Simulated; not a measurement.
# Sn3GeO4: further runs on a relaxed guess

The task, for Sn3GeO4: see whether it has a gap, which orbitals make up the states near it and how charge is shared, tighten the relaxation, test it by its phonons and get its elastic tensor.

Program: an electronic-structure code. Level of theory: DFT PBE, scalar-relativistic, plane waves, PAW. These are calculated values, not measurements.

## 1. The structure to begin with

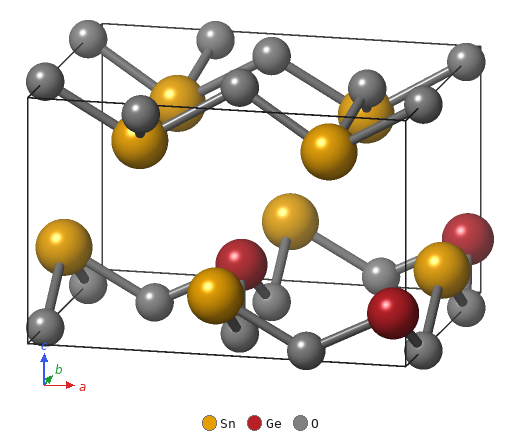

Start, viewed slightly off an axis; tin amber, germanium red, oxygen grey. Atoms on the faces are drawn again on the opposite ones. The cell drawn here is the conventional one.

Coordinates:

```cif
data_structure
_symmetry_space_group_name_H-M 'P 1'
_symmetry_Int_Tables_number 1
_cell_length_a 5.4232
_cell_length_b 5.4232
_cell_length_c 5.1271
_cell_angle_alpha 90.719
_cell_angle_beta 90.719
_cell_angle_gamma 86.780
_cell_volume 150.53
loop_
_atom_site_label
_atom_site_type_symbol
_atom_site_fract_x
_atom_site_fract_y
_atom_site_fract_z
_atom_site_occupancy
Sn1 Sn 0.99834 0.49636 0.77360 1
Sn2 Sn 0.49636 0.99834 0.77360 1
Sn3 Sn 0.49722 0.49722 0.24052 1
Ge1 Ge 0.96653 0.96653 0.21304 1
O1 O 0.29916 0.29916 0.96054 1
O2 O 0.73686 0.73686 0.03902 1
O3 O 0.21719 0.79141 0.00150 1
O4 O 0.79141 0.21719 0.00150 1
```

The cell was relaxed beforehand at this level, from a generated guess; it needn't be the stable form of this composition. At a tolerance of 0.02 Å it has space group Cm (No. 8); it has 18.82 Å³/atom, an uncorrected energy of -1.21 eV/atom over the elements.

## 2. Static run: bands, density of states and charges

input.yaml reads:

```yaml
crystal:
  lattice:
    - [3.9409969, -3.7255129, 0.0]
    - [3.9409969, 3.7255129, 0.0]
    - [-0.0885749, 0.0, 5.1262995]
  atoms:
    - { symbol: Sn, position: [0.998337, 0.496364, 0.773599] }
    - { symbol: Sn, position: [0.496364, 0.998337, 0.773599] }
    - { symbol: Sn, position: [0.49722, 0.49722, 0.240519] }
    - { symbol: Ge, position: [0.966529, 0.966529, 0.213044] }
    - { symbol: O, position: [0.299157, 0.299157, 0.960535] }
    - { symbol: O, position: [0.736863, 0.736863, 0.03902] }
    - { symbol: O, position: [0.21719, 0.791412, 0.001499] }
    - { symbol: O, position: [0.791412, 0.21719, 0.001499] }
basis:
  ecutwfc: 420
kpoints:
  mp_grid: { grid: [8, 8, 8] }
  band_path:
    path:
      - [[0.0, 0.0, 0.0], [-0.47347534, 0.47347534, 0.0]]
      - [[-0.52652466, -0.47347534, 0.0], [-0.5, -0.5, 0.0], [0.0, 0.0, 0.0], [-0.5, -0.5, 0.5], [-0.53245991, -0.46754009, 0.5]]
      - [[-0.46754009, 0.46754009, 0.5], [0.0, 0.0, 0.5], [0.0, 0.0, 0.0]]
      - [[-0.5, 0.0, 0.5], [0.0, 0.0, 0.0], [-0.5, 0.0, 0.0]]
    npoints: 14
hamiltonian:
  xc: pbe
scf:
  occupations: { method: gaussian, width: 0.02 }
  n_extra_bands: 20
output:
  forces: true
  stress: true
  eigenvalues: true
  populations: true
  dos: { projected: true, de: 0.02, nscf_kmesh: { grid: [12, 12, 12] } }
  bader: true
  write_density: true
  write_potential: true
  elf: true
  volumetric_format: npy
```

Started as:

```bash
$ dft run input.yaml --threads 4 --pin off --max-ram 8192MiB --backend cpu --events-out ev --progress --plain --runs-dir out
```

Output:

```text
Warning: RAYON_NUM_THREADS=4 ignored (pool sized by the plan → 4); use --threads N
scf.n_extra_bands = 20 over 40 filled bands (N_el = 80.0): the run solves 60 bands
Engine: dft, aarch64-unknown-linux-gnu
Pseudopotentials: kind: paw
Pseudopotential: Sn, paw, valence charge 14, recommended cutoff 420 eV (normal), Sn.paw
Pseudopotential: Ge, paw, valence charge 14, recommended cutoff 420 eV (normal), Ge.paw
Pseudopotential: O, paw, valence charge 6, recommended cutoff 420 eV (normal), O.paw
Functional definition: PBE
  parameter kappa = 0.804
  parameter beta = 0.06672455060314922
  exchange = pbe_x(kappa = kappa, mu = beta*pi^2/3)
  correlation = pbe_c(beta = beta)
Crystal: 8 atoms, lattice volume = 150.531 Å³
Basis set: ecut = 420 eV, 2945 PW (Γ), exchange–correlation on 80×80×72 points (8 copies of the dense FFT grid, shifted against one another)
Bands: 60, of which v1, the nominal top of the filled ones, is band 40 counted from 1 (39 counted from 0)
Symmetry: 2 space group operations
Space group: Cm (ITA 8), of the structure as read, at distance tolerance 5.3e-5 Å
k-points: 150 of 512 (time reversal used)
Non-local potential: Sn, projectors of the file, l = 0: 2, l = 1: 2, l = 2: 2, l = 3: 2
Non-local potential: Ge, projectors of the file, l = 0: 2, l = 1: 2, l = 2: 3, l = 3: 1
Non-local potential: O, projectors of the file, l = 0: 2, l = 1: 2, l = 2: 1
PAW form: soft (Blöchl's): semilocal exchange-correlation on the pseudo side does not see the compensation charge
PAW one-centre angular grid: Sn, 590 points (default); XC on 64 Gauss nodes
PAW one-centre angular grid: Ge, 590 points (default); XC on 64 Gauss nodes
PAW one-centre angular grid: O, 110 points (default); XC on 64 Gauss nodes
Initial density: superposition of atomic densities (neutral atoms: chi_scale 0, normalization atom), corrected by the library's trained network
Initial wavefunctions: pseudopotential atomic-orbital guess
Functional: x = pbe(κ = 0.804, μ = 0.2195149727645171), c = pbe(β = 0.06672455060314922)
SCF iter   1: F=—  HF=-24637.183151 eV  |F-HF|=—  |Δ(HF+E_count)|=         —  Δρ=1.97e-3  dr2=3.54e-3  ethr=1.77e-3  ⟨swp⟩=6.0  Hψ=39965  notcnv=0  defer=942
preconditioner: auto → Resta (q_TF=auto, 2.455 Å⁻¹)  ε∞=2.6  [insulator: Δε(μ)=0.561 eV  Ē_g=21.595 eV  σ=0.020 eV  W_gap=1.00  n_scr=32 (ndim 8)  ℏωp=27.1 eV  f_vac=0.048  D(μ)=0.00/eV (n_scr^D=0)  ε∞_Penn≈2.6]
SCF iter   2: F=—  HF=-24637.183954 eV  |F-HF|=—  |Δ(HF+E_count)|=   8.02e-4  Δρ=1.11e-3  dr2=1.24e-3  ethr=4.43e-6  ⟨swp⟩=2.0  Hψ=17166  notcnv=0  defer=2184
SCF iter   3: F=—  HF=-24637.184541 eV  |F-HF|=—  |Δ(HF+E_count)|=   5.87e-4  Δρ=6.17e-4  dr2=4.58e-4  ethr=1.55e-6  ⟨swp⟩=2.0  Hψ=13329  notcnv=0  defer=2184
SCF iter   4: F=—  HF=-24637.184776 eV  |F-HF|=—  |Δ(HF+E_count)|=   2.35e-4  Δρ=1.21e-4  dr2=1.59e-5  ethr=5.73e-7  ⟨swp⟩=2.0  Hψ=9216  notcnv=0  defer=2184
SCF iter   5: F=—  HF=-24637.184772 eV  |F-HF|=—  |Δ(HF+E_count)|=   3.53e-6  Δρ=6.62e-5  dr2=6.75e-6  ethr=1.99e-8  ⟨swp⟩=2.0  Hψ=12816  notcnv=0  defer=2184
SCF iter   6: F=—  HF=-24637.184774 eV  |F-HF|=—  |Δ(HF+E_count)|=   1.90e-6  Δρ=2.70e-5  dr2=9.53e-7  ethr=8.44e-9  ⟨swp⟩=2.0  Hψ=12816  notcnv=0  defer=2184
SCF iter   7: F=—  HF=-24637.184775 eV  |F-HF|=—  |Δ(HF+E_count)|=   8.13e-7  Δρ=2.26e-5  dr2=6.75e-7  ethr=1.19e-9  ⟨swp⟩=2.0  Hψ=9816  notcnv=0  defer=2184
SCF iter   8: F=-24637.184775 eV  HF=-24637.184775 eV  |F-HF|=1.22e-8  |Δ(HF+E_count)|=   7.15e-8  Δρ=4.15e-6  dr2=2.03e-8  ethr=1.25e-10  ⟨swp⟩=17.4  Hψ=71942  notcnv=0
SCF 1 converged in 8 iterations: F = -24637.184775 eV  dr2 = 2.03e-8
NSCF: frozen V_eff on 130 k-points
NSCF: frozen V_eff on 476 k-points
SCF converged after 8 iterations
Free energy (F): -24637.184775 eV
Harris-Foulkes:  -24637.184775 eV  (|F-HF|=1.22e-8)
Internal energy: -24637.184775 eV  (E = F + TS)
E sigma→0 (E₀):  -24637.184775 eV
Fermi energy:    8.444915 eV
--- Per-component energies (eV) ---
  E_band       = -539.811109
  E_kinetic    = 1366.613095
  E_local      = -7543.523755  (includes V_loc(G=0)·N_el)
  E_nonlocal   = 512.283601
  E_hartree    = 3682.528362
  E_xc         = -1517.049209
  E_vxc        = -726.915113  (∫ρ·V_xc dr)
  E_paw        = -15056.723367  (= ΣΔE_a)
  E_vpaw       = -1513.335802  (= ΣTr[D̂ρ^β])
  E_aug_tail   = 0.010063  (compensation charges beyond the density's cutoff)
  E_ewald      = -6081.323565
  E_smearing   = -0.000000  (= −TS)
  E_closure    = 0.000000  (closes the sum)
  Σ components = -24637.184775   (vs F -24637.184775, Δ=0.00e0)
--- Forces (eV/Å), atoms counted from 1 ---
  atom   1  Sn    -0.00142117     0.00168297     0.00203900
  atom   2  Sn    -0.00142117    -0.00168297     0.00203900
  atom   3  Sn    -0.00002392     0.00000000    -0.00327816
  atom   4  Ge     0.00039111     0.00000000    -0.00268040
  atom   5  O      0.00812178     0.00000000    -0.00706638
  atom   6  O     -0.00695743     0.00000000     0.00466435
  atom   7  O      0.00064348     0.00606684     0.00211786
  atom   8  O      0.00064348    -0.00606684     0.00211786
  max |Σ_I F_I| component: 4.69e-5 eV/Å
--- Stress (GPa, compression-positive) ---
        0.044099       0.000000      -0.005377
        0.000000      -0.013296      -0.000000
       -0.005377      -0.000000       0.024472
  P = ⅓ Tr σ = 0.0184 GPa (0.184 kbar)
--- Band table (eV; the first three rows and the last of 150) ---
  k-point 0: bands = ["-16.6124", "-16.5829", "-16.5146", "-16.4980", "-16.4351", "-13.8025", "-13.6512", "-13.5003", "-13.4327", "-13.4258", "-13.3657", "-13.3517", "-13.3271", "-13.3224", "-13.3143", "-13.2870", "-13.2765", "-13.2724", "-13.2642", "-13.2361", "-11.8277", "-10.2562", "-10.2167", "-9.5638", "-1.0227", "-0.5013", "0.3057", "1.8551", "2.1753", "2.1984", "3.1147", "3.3674", "4.4563", "5.0095", "5.1099", "5.4565", "5.6834", "6.1436", "6.3538", "8.1646", "8.7253", "8.8784", "10.1529", "12.1516", "12.4276", "12.5467", "12.8636", "13.0591", "13.3272", "13.7362", "14.9161", "15.1121", "15.3103", "15.8308", "16.1996", "16.6382", "17.8689", "18.1685", "18.2491", "21.3964"]
  k-point 1: bands = ["-16.6124", "-16.5829", "-16.5146", "-16.4980", "-16.4351", "-13.8006", "-13.6500", "-13.4980", "-13.4322", "-13.4267", "-13.3646", "-13.3523", "-13.3276", "-13.3236", "-13.3146", "-13.2890", "-13.2768", "-13.2731", "-13.2663", "-13.2364", "-11.8251", "-10.2533", "-10.2147", "-9.5637", "-1.0234", "-0.4902", "0.0868", "2.1023", "2.1788", "2.3108", "3.0766", "3.3312", "4.4403", "4.9968", "5.1012", "5.4363", "5.6831", "6.1349", "6.2699", "7.9352", "8.8929", "9.0156", "10.2274", "11.8815", "12.3825", "12.5856", "12.8896", "12.9223", "13.6341", "13.9626", "14.6675", "15.0533", "15.1052", "16.0064", "16.1667", "16.7205", "18.2691", "18.5955", "18.6158", "21.4152"]
  k-point 2: bands = ["-16.6124", "-16.5829", "-16.5146", "-16.4980", "-16.4350", "-13.7961", "-13.6471", "-13.4920", "-13.4311", "-13.4289", "-13.3619", "-13.3542", "-13.3295", "-13.3267", "-13.3155", "-13.2938", "-13.2774", "-13.2750", "-13.2708", "-13.2370", "-11.8187", "-10.2464", "-10.2099", "-9.5634", "-1.0317", "-0.4629", "-0.2594", "2.1665", "2.1862", "2.9557", "3.0328", "3.2493", "4.4043", "4.9631", "5.0790", "5.3856", "5.6820", "6.0813", "6.1105", "7.3235", "9.3459", "9.4652", "10.4050", "11.4679", "12.0356", "12.4350", "13.0246", "13.0992", "13.6733", "13.6858", "14.5847", "15.2029", "15.2735", "16.2234", "16.4587", "17.0058", "19.0341", "19.3686", "19.6076", "20.9994"]
  k-point 149: bands = ["-16.6134", "-16.5828", "-16.5146", "-16.4982", "-16.4348", "-13.7721", "-13.6685", "-13.4693", "-13.4431", "-13.4387", "-13.3851", "-13.3806", "-13.3716", "-13.3290", "-13.3280", "-13.3019", "-13.2949", "-13.2637", "-13.2519", "-13.2406", "-10.9195", "-10.5100", "-10.3850", "-10.1921", "-0.1278", "0.5000", "0.5567", "0.7710", "2.6150", "2.8259", "3.0555", "3.2828", "3.5589", "3.6642", "4.1143", "4.2740", "6.1338", "6.4791", "6.5385", "6.5538", "10.0695", "10.3161", "10.5138", "10.6305", "12.9725", "13.2482", "13.4873", "13.9275", "14.2017", "14.7239", "14.9912", "15.1017", "16.8461", "17.2639", "17.4787", "17.6784", "18.6242", "18.9208", "19.9359", "20.0159"]
--- Löwdin populations: 8 sites ---
  site symbol       q [e]
     0     Sn     13.1635
     1     Sn     13.1635
     2     Sn     13.1648
     3     Ge     13.3130
     4      O      6.7723
     5      O      6.7198
     6      O      6.7220
     7      O      6.7220
  spilling = 0.003236 (of n_electrons = 80.000000)
--- Bader charges: 8 sites ---
  site symbol  charge [e]  shift [e]
     0     Sn      1.2852     0.0021
     1     Sn      1.2852     0.0021
     2     Sn      1.2674     0.0028
     3     Ge      1.1960     0.0067
     4      O     -1.2581     0.0053
     5      O     -1.2624     0.0032
     6      O     -1.2567     0.0027
     7      O     -1.2567     0.0027
  estimated error of the sums over rays = 4.6e-4 e
```

Wall time 3.6 min (4 threads of Arm Neoverse V1, shared host); peak memory 2.3 GiB.

Per atom:

```csv
atom,Löwdin electrons,Bader charge (e),Bader volume (Å³)
Sn1,13.16,+1.29,24.7
Sn2,13.16,+1.29,24.7
Sn3,13.16,+1.27,24.7
Ge4,13.31,+1.20,20.7
O5,6.77,-1.26,14.2
O6,6.72,-1.26,13.4
O7,6.72,-1.26,14.1
O8,6.72,-1.26,14.1
```

The Löwdin counts miss 0.26 of the 80 electrons, which the atomic orbitals do not span, so they are no charges.

bands.tsv at the labelled points (eV, zero at the valence-band top; the bands nearest the gap):

```
point  band 37  band 38  band 39  band 40  band 41  band 42  band 43  band 44
    Γ    -2.48    -2.02    -1.81     0.00     0.56     0.71     1.99     3.99
    C    -2.80    -2.58    -2.32    -2.13     2.56     2.62     2.68     3.02
   C2    -2.80    -2.58    -2.32    -2.13     2.56     2.62     2.68     3.02
   Y2    -2.76    -2.55    -2.32    -2.22     2.58     2.61     2.67     3.01
    Γ    -2.48    -2.02    -1.81     0.00     0.56     0.71     1.99     3.99
   M2    -2.03    -1.69    -1.63    -1.61     1.91     2.15     2.35     2.47
    D    -2.03    -1.69    -1.63    -1.61     1.86     2.15     2.32     2.56
   D2    -2.03    -1.69    -1.63    -1.61     1.86     2.15     2.32     2.56
    A    -2.48    -2.32    -2.15    -1.89     2.10     2.29     2.58     3.15
    Γ    -2.48    -2.02    -1.81     0.00     0.56     0.71     1.99     3.99
   L2    -2.25    -1.96    -1.91    -1.74     1.67     1.86     2.73     3.13
    Γ    -2.48    -2.02    -1.81     0.00     0.56     0.71     1.99     3.99
   V2    -2.90    -2.57    -0.91    -0.84     1.99     2.40     2.53     3.08
```

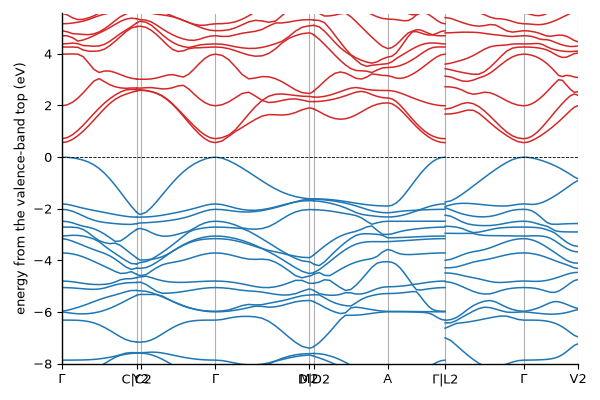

Bands along the path; filled bands blue, empty bands red. Deeper bands lie below the window drawn.

States per cell in windows of 1 eV, from dos.tsv and pdos.tsv (zero at the valence-band top):

| from | to | total | Sn 5s | Sn 5p | Ge 4p | O 2p |
| --- | --- | --- | --- | --- | --- | --- |
| -8 | -7 | 2.16 | 0.88 | 0.06 | 0.02 | 0.98 |
| -7 | -6 | 2.50 | 0.54 | 0.33 | 0.12 | 1.31 |
| -6 | -5 | 4.94 | 0.26 | 0.72 | 0.34 | 3.41 |
| -5 | -4 | 4.51 | 0.15 | 0.58 | 0.18 | 3.45 |
| -4 | -3 | 5.02 | 0.17 | 0.56 | 0.15 | 3.98 |
| -3 | -2 | 5.04 | 0.64 | 0.76 | 0.22 | 3.19 |
| -2 | -1 | 3.11 | 0.71 | 0.60 | 0.26 | 1.25 |
| -1 | 0 | 0.71 | 0.19 | 0.09 | 0.05 | 0.30 |
| 0 | 1 | 0.10 | 0.00 | 0.06 | 0.01 | 0.01 |
| 1 | 2 | 2.30 | 0.10 | 1.29 | 0.29 | 0.27 |
| 2 | 3 | 3.95 | 0.32 | 1.97 | 0.49 | 0.64 |
| 3 | 4 | 3.52 | 0.29 | 1.79 | 0.50 | 0.55 |
| 4 | 5 | 4.20 | 0.09 | 2.26 | 0.76 | 0.51 |
| 5 | 6 | 4.81 | 0.09 | 2.63 | 0.76 | 0.63 |

Below -8 eV lie 52 or so more states.

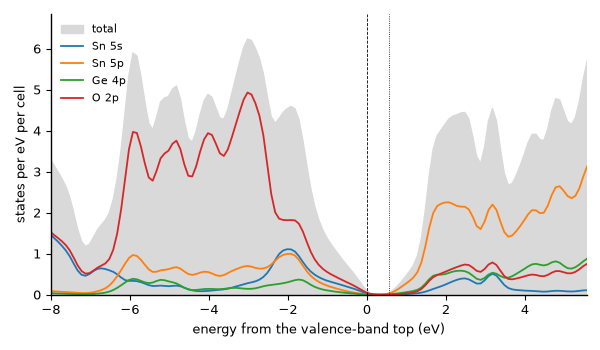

Total and projected density of states, smoothed over about 0.40 eV. The dotted line marks the lowest empty level found on the path.

The maps below are laid out on this run's own conventional cell (a, b, c = 7.882, 7.451, 5.127 Å).

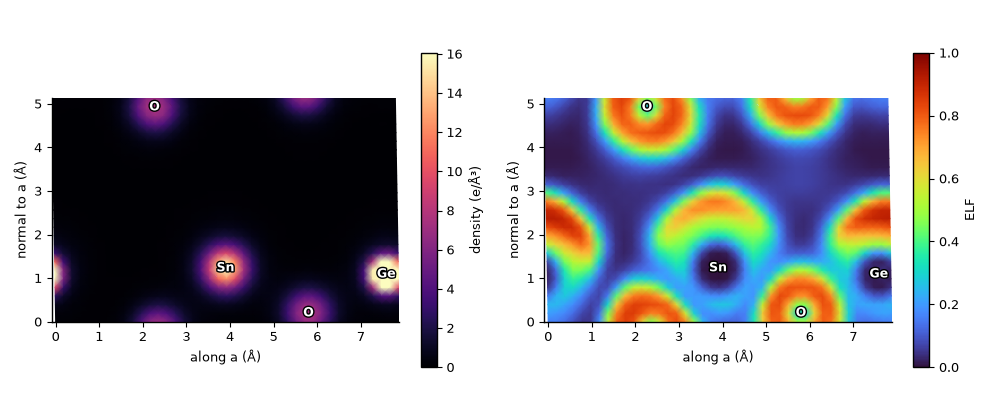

Density (left) and ELF (right) in a lattice plane of the grid's cell (edges 7.88 and 5.13 Å, at 0.000 of the third edge), which holds Sn and Ge and O. Only atoms in the plane are labelled; the density scale stops at 16.05 e/Å³. Both are smooth fields of the valence electrons: close to the nuclei they are not physical.

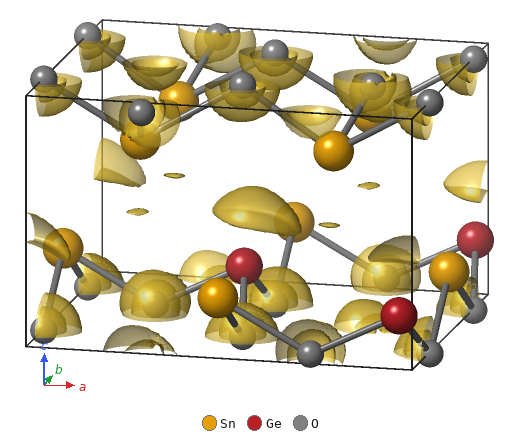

Surface of ELF = 0.79, drawn in one cell.

Outside the cores ELF peaks at 0.92 beside Ge, off the lines to its neighbours, 1.3 Å from Ge; 0.85 in the shell around O, 0.6 Å from O; 0.78 beside Sn, off the lines to its neighbours, 1.6 Å from Sn.

(Part 1 of 4 ends here.)
